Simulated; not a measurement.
# Run report: CH₆OSSn, geometry relaxation (part 1 of 2)

The run: geometry relaxation of CH₆OSSn. Method and program: RKS PBE-D4/def2-SVP.

The input holds or restrains some coordinates. It belongs to a series of runs on one base structure; here: pulled along the bonds that form and break, towards end B. Figures and captions count atoms from 1; the log counts them from 0 in places.

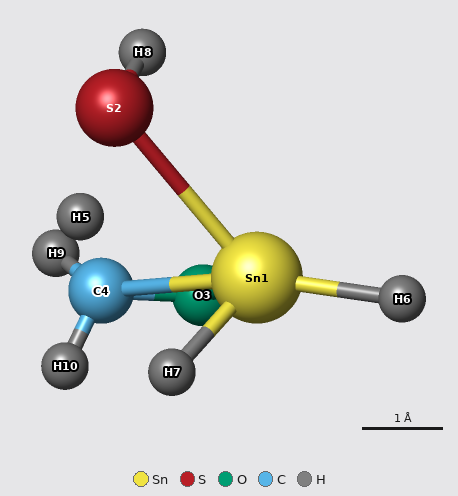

The structure as given in the input (ball-and-stick view, seen at a tilt; atoms are numbered from 1 in the order of the input). Sticks mark near contacts. Bond lengths as drawn: C–H 1.09 Å, C–O 1.33 Å, C–Sn 2.52 Å, H–S 1.33 Å, H–Sn 1.81 to 2.00 Å, O–Sn 2.01 Å and S–Sn 2.85 Å.

## Input file
```yaml
crystal:
  periodic: [false, false, false]
  atoms:
    - { symbol: Sn, position_ang: [-0.0132, -1.111, 0.8743] }
    - { symbol: S, position_ang: [1.5489, 1.2721, 0.9716] }
    - { symbol: O, position_ang: [-0.2877, -0.9367, -1.1106] }
    - { symbol: C, position_ang: [-0.5919, 0.3577, -1.0868] }
    - { symbol: H, position_ang: [0.1779, 1.0739, -0.1755] }
    - { symbol: H, position_ang: [0.1663, -2.7501, 2.0063] }
    - { symbol: H, position_ang: [-1.5015, -0.2472, 1.4379] }
    - { symbol: H, position_ang: [2.3851, 0.8993, 0.0084] }
    - { symbol: H, position_ang: [-0.2358, 0.8536, -1.9953] }
    - { symbol: H, position_ang: [-1.6482, 0.5883, -0.9304] }
basis:
  gaussian: { orbitals: def2-SVP }
hamiltonian:
  xc: pbe
  dispersion: d4
relax:
  f_tol: 0.15
  max_steps: 25
  restrain:
    - { distance: [4, 1], at: 1.36, k: 30.0 }
    - { distance: [0, 3], at: 2.15, k: 30.0 }
    - { distance: [0, 1], at: 3.74, k: 30.0 }
    - { distance: [4, 3], at: 2.37, k: 30.0 }
output:
  orbitals: {}
```

Run on 2 threads of Intel Xeon @ 2.90GHz (Ice Lake), 16 GiB of memory available, shared host.

Command:
```bash
dft run input.yaml --threads 2 --pin off --max-ram 3072MiB --backend cpu --events-out ev --progress --plain --runs-dir out
```

## The program's output
```
The last accepted step is kept in [file] (removed where the run ends without a failure and the disk answers)
Engine: dft, x86_64-unknown-linux-gnu
Functional definition: PBE
  parameter kappa = 0.804
  parameter beta = 0.06672455060314922
  exchange = pbe_x(kappa = kappa, mu = beta*pi^2/3)
  correlation = pbe_c(beta = beta)
1145 factors; their error is unknown
mean field evaluation 1: about -19821.7223 eV, gradient 6.2e1 eV
mean field evaluation 2: about -19649.0634 eV, gradient 2.3e2 eV
mean field evaluation 4: about -19828.2060 eV, gradient 3.7e1 eV
mean field evaluation 8: about -19831.5382 eV, gradient 4.8e-1 eV
mean field evaluation 16: about -19831.5029 eV, gradient 7.7e-4 eV
mean field -19831.50287528 eV, -728.7942883912 hartree, gradient 6.2e-5 eV, S^2 0.000000; 1 other end points of the search recorded, 0 dependent functions left out
the calculation of the forces begins
reference -19831.50291410 eV, -728.7942898176 hartree; 29, 29 occupied and 73, 73 virtual orbitals, 1145 factors
relax step   1: F+E_penalty+E_count = -19831.73632937 eV  Δ(F+E_penalty+E_count) = +0.000e0 eV  max|allowed force component| = 4.063e0 eV/Å  E_restraint = 31.12768635 eV  max|allowed force component, restraints' pulls added| = 2.554e1 eV/Å  Δτ_max = 0.0000 Å  (45 SCF iters, accepted)
  distance H 4 - S 1 = 1.7985 Å
  distance Sn 0 - C 3 = 2.5175 Å
  distance Sn 0 - S 1 = 2.8511 Å
  distance H 4 - C 3 = 1.3914 Å
these checks for a lower state are left out or cut short: starts, cluster_reference, orbital_swaps, neighbouring_geometries, increment
1145 factors; their error is unknown
mean field evaluation 32: about -19830.5062 eV, gradient 2.4e-5 eV
mean field -19830.50624341 eV, -728.7576628455 hartree, gradient 2.4e-5 eV, S^2 0.000000; 0 other end points of the search recorded, 0 dependent functions left out
[... from here on the field's lines of each further geometry are left out, up to the last ...]
relax step   2: F+E_penalty+E_count = -19830.73961072 eV  Δ(F+E_penalty+E_count) = +9.967e-1 eV  max|allowed force component| = 4.648e0 eV/Å  E_restraint = 16.23678054 eV  max|allowed force component, restraints' pulls added| = 1.766e1 eV/Å  Δτ_max = 0.1949 Å  (38 SCF iters, accepted)
relax step   3: F+E_penalty+E_count = -19830.01171766 eV  Δ(F+E_penalty+E_count) = +7.279e-1 eV  max|allowed force component| = 5.458e0 eV/Å  E_restraint = 7.01276576 eV  max|allowed force component, restraints' pulls added| = 1.009e1 eV/Å  Δτ_max = 0.1949 Å  (39 SCF iters, accepted)
relax step   4: F+E_penalty+E_count = -19829.48355848 eV  Δ(F+E_penalty+E_count) = +5.282e-1 eV  max|allowed force component| = 6.196e0 eV/Å  E_restraint = 2.22577346 eV  max|allowed force component, restraints' pulls added| = 4.013e0 eV/Å  Δτ_max = 0.1922 Å  (39 SCF iters, accepted)
relax step   5: F+E_penalty+E_count = -19829.50909007 eV  Δ(F+E_penalty+E_count) = -2.553e-2 eV  max|allowed force component| = 5.794e0 eV/Å  E_restraint = 0.92472412 eV  max|allowed force component, restraints' pulls added| = 1.019e0 eV/Å  Δτ_max = 0.1950 Å  (40 SCF iters, accepted)
relax step   6: F+E_penalty+E_count = -19829.79312332 eV  Δ(F+E_penalty+E_count) = -2.840e-1 eV  max|allowed force component| = 5.697e0 eV/Å  E_restraint = 0.71998766 eV  max|allowed force component, restraints' pulls added| = 8.320e-1 eV/Å  Δτ_max = 0.1950 Å  (41 SCF iters, accepted)
relax step   7: F+E_penalty+E_count = -19830.26867785 eV  Δ(F+E_penalty+E_count) = -4.756e-1 eV  max|allowed force component| = 5.431e0 eV/Å  E_restraint = 0.74394021 eV  max|allowed force component, restraints' pulls added| = 7.568e-1 eV/Å  Δτ_max = 0.1950 Å  (39 SCF iters, accepted)
relax step   8: F+E_penalty+E_count = -19830.75963520 eV  Δ(F+E_penalty+E_count) = -4.910e-1 eV  max|allowed force component| = 4.697e0 eV/Å  E_restraint = 0.73274436 eV  max|allowed force component, restraints' pulls added| = 1.458e0 eV/Å  Δτ_max = 0.1950 Å  (45 SCF iters, accepted)
relax step   9: F+E_penalty+E_count = -19831.21770827 eV  Δ(F+E_penalty+E_count) = -4.581e-1 eV  max|allowed force component| = 3.536e0 eV/Å  E_restraint = 0.61201521 eV  max|allowed force component, restraints' pulls added| = 2.092e0 eV/Å  Δτ_max = 0.1951 Å  (37 SCF iters, accepted)
relax step  10: F+E_penalty+E_count = -19831.50806713 eV  Δ(F+E_penalty+E_count) = -2.904e-1 eV  max|allowed force component| = 2.579e0 eV/Å  E_restraint = 0.36292027 eV  max|allowed force component, restraints' pulls added| = 1.431e0 eV/Å  Δτ_max = 0.1950 Å  (36 SCF iters, accepted)
relax step  11: F+E_penalty+E_count = -19831.83353252 eV  Δ(F+E_penalty+E_count) = -3.255e-1 eV  max|allowed force component| = 2.458e0 eV/Å  E_restraint = 0.20604362 eV  max|allowed force component, restraints' pulls added| = 1.080e0 eV/Å  Δτ_max = 0.1949 Å  (36 SCF iters, accepted)
relax step  12: F+E_penalty+E_count = -19832.28701661 eV  Δ(F+E_penalty+E_count) = -4.535e-1 eV  max|allowed force component| = 2.737e0 eV/Å  E_restraint = 0.17874395 eV  max|allowed force component, restraints' pulls added| = 1.709e0 eV/Å  Δτ_max = 0.1953 Å  (36 SCF iters, accepted)
relax step  13: F+E_penalty+E_count = -19832.52739926 eV  Δ(F+E_penalty+E_count) = -2.404e-1 eV  max|allowed force component| = 3.379e0 eV/Å  E_restraint = 0.16535245 eV  max|allowed force component, restraints' pulls added| = 1.518e0 eV/Å  Δτ_max = 0.1952 Å  (37 SCF iters, accepted)
relax step  14: F+E_penalty+E_count = -19832.69254383 eV  Δ(F+E_penalty+E_count) = -1.651e-1 eV  max|allowed force component| = 2.349e0 eV/Å  E_restraint = 0.22410646 eV  max|allowed force component, restraints' pulls added| = 8.288e-1 eV/Å  Δτ_max = 0.2000 Å  (36 SCF iters, accepted)
relax step  15: F+E_penalty+E_count = -19832.70926486 eV  Δ(F+E_penalty+E_count) = -1.672e-2 eV  max|allowed force component| = 2.493e0 eV/Å  E_restraint = 0.18638051 eV  max|allowed force component, restraints' pulls added| = 3.156e-1 eV/Å  Δτ_max = 0.1997 Å  (30 SCF iters, accepted)
relax step  16: F+E_penalty+E_count = -19832.70255415 eV  Δ(F+E_penalty+E_count) = +6.711e-3 eV  max|allowed force component| = 2.390e0 eV/Å  E_restraint = 0.16485107 eV  max|allowed force component, restraints' pulls added| = 6.305e-1 eV/Å  Δτ_max = 0.1942 Å  (35 SCF iters, accepted)
relax step  17: F+E_penalty+E_count = -19832.76302099 eV  Δ(F+E_penalty+E_count) = -6.047e-2 eV  max|allowed force component| = 2.192e0 eV/Å  E_restraint = 0.17655807 eV  max|allowed force component, restraints' pulls added| = 5.213e-1 eV/Å  Δτ_max = 0.1997 Å  (34 SCF iters, accepted)
relax step  18: F+E_penalty+E_count = -19832.77342266 eV  Δ(F+E_penalty+E_count) = -1.040e-2 eV  max|allowed force component| = 2.185e0 eV/Å  E_restraint = 0.16376915 eV  max|allowed force component, restraints' pulls added| = 1.435e-1 eV/Å  Δτ_max = 0.0934 Å  (30 SCF iters, accepted)
relax step  19: F+E_penalty+E_count = -19832.77090919 eV  Δ(F+E_penalty+E_count) = +2.513e-3 eV  max|allowed force component| = 2.140e0 eV/Å  E_restraint = 0.16809250 eV  max|allowed force component, restraints' pulls added| = 1.141e0 eV/Å  Δτ_max = 0.1904 Å  (35 SCF iters, rejected (line search))
relax step  20: F+E_penalty+E_count = -19832.77236864 eV  Δ(F+E_penalty+E_count) = +1.054e-3 eV  max|allowed force component| = 2.174e0 eV/Å  E_restraint = 0.15050085 eV  max|allowed force component, restraints' pulls added| = 1.666e-1 eV/Å  Δτ_max = 0.0931 Å  (30 SCF iters, accepted)
the calculation of the forces begins
reference -19832.56119517 eV, -728.8331809296 hartree; 29, 29 occupied and 73, 73 virtual orbitals, 1145 factors
relax step  21: F+E_penalty+E_count = -19832.78534125 eV  Δ(F+E_penalty+E_count) = -1.297e-2 eV  max|allowed force component| = 2.218e0 eV/Å  E_restraint = 0.15386610 eV  max|allowed force component, restraints' pulls added| = 1.003e-1 eV/Å  Δτ_max = 0.1000 Å  (29 SCF iters, accepted)
  distance H 4 - S 1 = 1.3643 Å
  distance Sn 0 - C 3 = 2.2505 Å
  distance Sn 0 - S 1 = 3.7383 Å
  distance H 4 - C 3 = 2.3817 Å
1145 factors; their error is unknown
mean field evaluation 192: about -19832.5991 eV, gradient 1.2e-1 eV
```

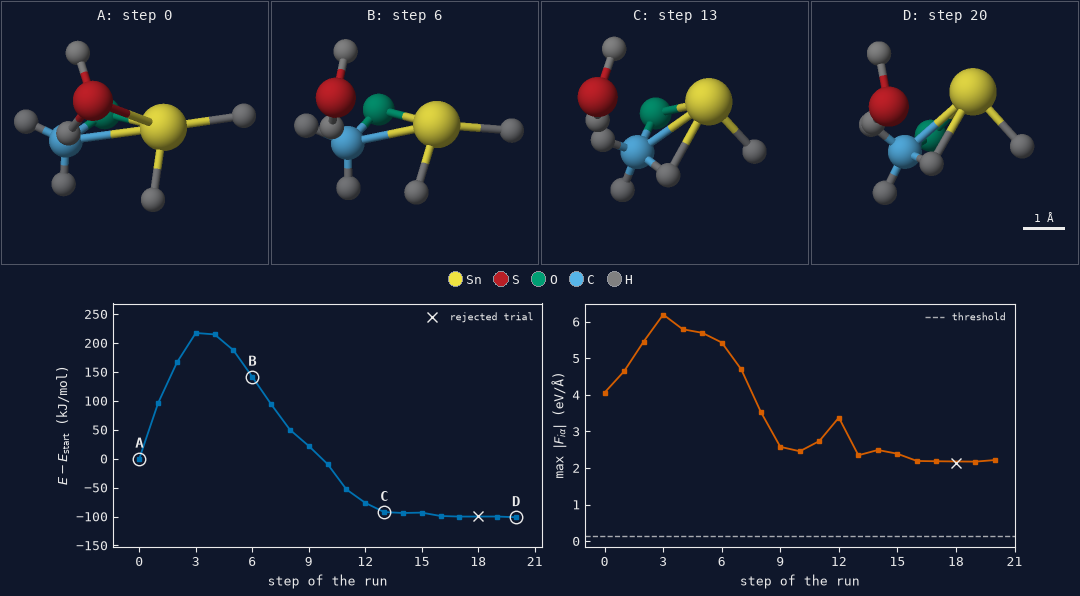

Frames of the restrained relaxation (ball-and-stick view, seen at a tilt) above the curves, on which the letters mark them (the first geometry is step 0 here and step 1 in the log).

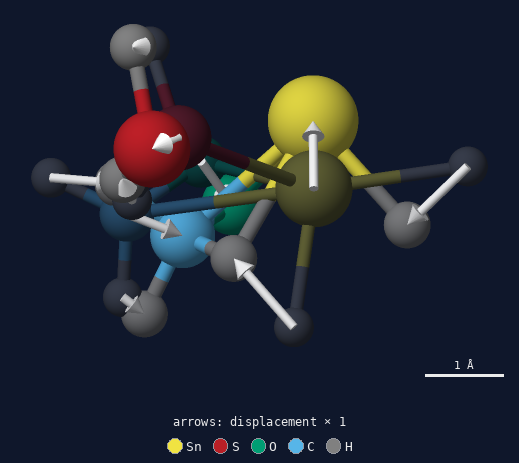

Start (faint) and end (solid) with the displacements as white arrows, at true length (ball-and-stick view, seen at a tilt). The two geometries are laid on each other by the best rigid fit. The atom that moves furthest after the best rigid fit is H7 (1.19 Å). By element the largest moves are H 1.19 Å, Sn 1.05 Å, O 0.95 Å, C 0.78 Å, S 0.51 Å. Among the contacts that change: C4–H7 2.751 → 1.162 Å, Sn1–S2 2.851 → 3.738 Å, S2–H5 1.799 → 1.364 Å, Sn1–H7 1.811 → 2.131 Å. New bonds form: C4–H7 (2.75 → 1.16 Å), S2–H5 (1.80 → 1.36 Å). Among the angles that change: C4–Sn1–H6 160.0° → 91.5°, Sn1–C4–H10 103.5° → 157.6°, Sn1–C4–H9 146.7° → 96.6°. After 20 geometry steps the energy has fallen by 101.2 kJ/mol. Largest force component: 4.1 eV/Å at the start, 2.2 eV/Å at the end. The line search rejected the trial step at point 18 (counted from 0) and went back. (Atoms are counted from 1 in the order of the input.)

```
mean field -19832.56115932 eV, -728.8331796121 hartree, gradient 1.3e-5 eV, S^2 0.000000; 1 other end points of the search recorded, 0 dependent functions left out
the calculation of the forces begins
reference -19832.56119517 eV, -728.8331809296 hartree; 29, 29 occupied and 73, 73 virtual orbitals, 1145 factors
Total energy: -19832.78537710 eV, -728.8414194637 hartree
Atom 0 at     0.564899    -1.676860     0.288335 Å, force     1.900554    -1.894160     1.283465 eV/Å
Atom 1 at     1.477982     1.874932     1.013671 Å, force     0.080090    -0.018103     0.060099 eV/Å
Atom 2 at    -0.981343    -1.539362    -1.097654 Å, force     0.018266     0.010997     0.005019 eV/Å
Atom 3 at    -0.885956    -0.241955    -0.660764 Å, force    -2.217893     1.652114    -1.273025 eV/Å
Atom 4 at     0.628487     1.461838     0.029281 Å, force     0.142550     0.210803     0.009758 eV/Å
Atom 5 at    -0.592811    -2.027604     1.642556 Å, force     0.036330     0.014994    -0.019785 eV/Å
Atom 6 at    -0.802240    -0.054090     0.482451 Å, force     0.015594    -0.019216    -0.029749 eV/Å
Atom 7 at     2.555356     1.480914     0.278156 Å, force    -0.019115     0.018417     0.027623 eV/Å
Atom 8 at    -0.115488     0.401840    -1.174217 Å, force     0.028590     0.013516    -0.041107 eV/Å
Atom 9 at    -1.848988     0.320248    -0.801916 Å, force     0.015035     0.010638    -0.022298 eV/Å
Dipole moment:     0.326989     0.276003    -0.031431 e Å
```

Cost: the PBE-D4/def2-SVP relaxation behind this (10 atoms in its input) took 36 s of wall time on 2 threads of Intel Xeon Platinum 8375C (Ice Lake). The machine was shared, and the program was a development build.
